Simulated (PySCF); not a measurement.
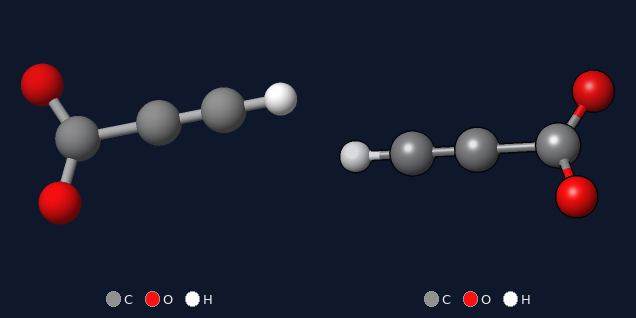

Both panels show the same species.

State: charge −1, singlet. The geometry was computed by an optimisation with PBE0-D3(BJ)/def2-SVP. No frequency run is at hand to confirm it as a minimum.

What is the molecular formula?

C3HO2(-), 6 atoms: 3 carbon, 1 hydrogen and 2 oxygen.

Name some functional groups or characteristic bonds that it holds.

Among them: alkyne.

How many atoms are distinct by symmetry?

5: 1 C, 1 C, 1 C, 2 O, 1 H.

Which point group does it belong to?

C2v.

More results for the same structure follow; atom numbers are the same in all pictures, views and colours differ.

### Electronic properties

No frequency run is at hand to confirm it as a minimum. Properties computed with ωB97X-D/def2-SVPD, gas phase (PySCF 2.14.0).

What does the calculation give?

- HOMO energy (Kohn–Sham orbital): −3.84 eV
- mean static polarisability: 50.1 bohr³

### NMR shielding

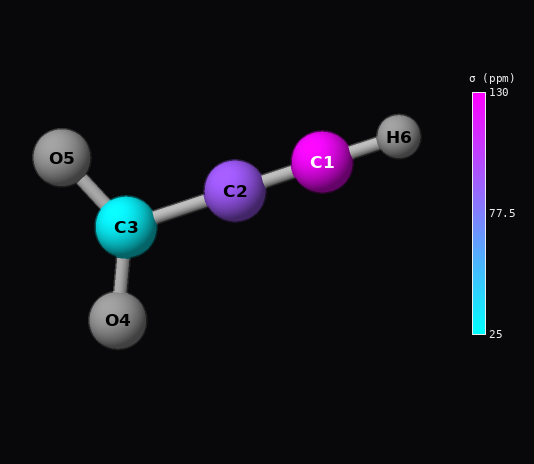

Atoms are coloured by their isotropic NMR shieldings (C only, the others grey). No frequency run is at hand to confirm it as a minimum. Method: GIAO PBE0/pcSseg-1 NMR shielding, non-relativistic, IEF-PCM cyclohexane (PySCF 2.14.0).

Give the isotropic NMR shieldings of the C atoms atom by atom.

```
atom  σ (ppm)
  C1    126.6
  C2     91.9
  C3     28.9
```

### Bond orders

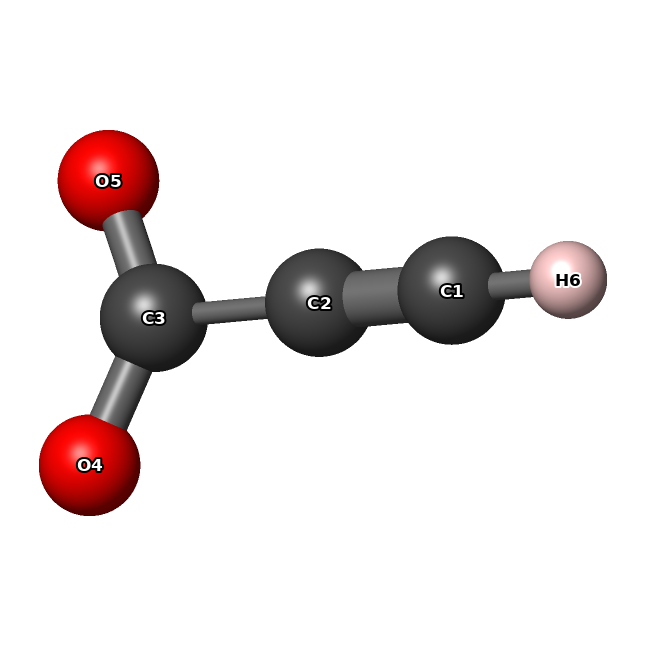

The thickness of each stick grows with its Mayer bond order. No frequency run is at hand to confirm it as a minimum. Method: PBE0/pcSseg-1 in cyclohexane (IEF-PCM) (PySCF 2.14.0).

Which bond has the highest Mayer bond order?

C1–C2, 2.56, at a length of 1.220 Å.

Which bond has the lowest Mayer bond order?

C2–C3, 0.83, at 1.525 Å.

List the Mayer bond orders of C1–C2, C1–H6, C2–C3, C3–O4 (one bond of each equivalent set).

```
 bond  Mayer order  length (Å)
C1–C2         2.56       1.220
C1–H6         1.09       1.073
C2–C3         0.83       1.525
C3–O4         1.74       1.240
```

Wall time of the runs with 6 atoms in the input: PBE0/pcSseg-1 NMR shielding, 9.7 s; TDDFT wB97X-D/def2-SVPD, 18 s; PBE0-D3(BJ)/def2-SVP geometry optimisation, 32 s. They ran on one thread (processor not recorded). Each time covers all that its run computed.
